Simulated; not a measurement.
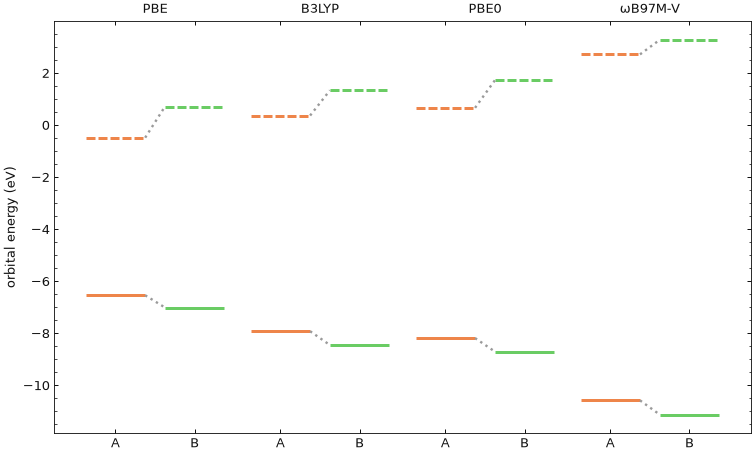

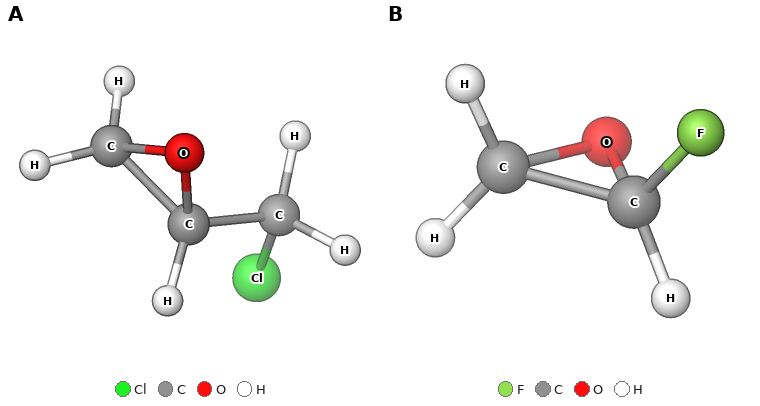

One change: A, C₃H₅ClO (SMILES ClC[C@@H]1CO1), becomes B, C₂H₃FO (SMILES F[C@H]1CO1). CH₂Cl (bound through C) on C is replaced by F. HOMO (solid) and LUMO (dashed) computed in def2-TZVPP at PBE0-D4/def2-TZVP geometries, both minima by their frequencies, gas phase. Empty levels above zero depend strongly on the basis.

What does the change do to HOMO and LUMO?

Answer. PBE: the HOMO falls by 0.47 eV, the LUMO rises by 1.20 eV, and the separation goes from 6.06 to 7.72 eV. B3LYP: the HOMO falls by 0.53 eV, the LUMO rises by 0.97 eV, and the separation goes from 8.29 to 9.79 eV. PBE0: the HOMO falls by 0.52 eV, the LUMO rises by 1.06 eV, and the separation goes from 8.85 to 10.42 eV. ωB97M-V: the HOMO falls by 0.55 eV, the LUMO rises by 0.56 eV, and the separation goes from 13.30 to 14.40 eV.

Do the functionals agree on the effect?

Answer. They agree on the direction for both levels; the HOMO shift lies between −0.55 and −0.47 eV and the LUMO shift between 0.56 and 1.20 eV, while the separations themselves differ by up to 7.2 eV between functionals.

Caveats: one conformer of each flexible molecule.
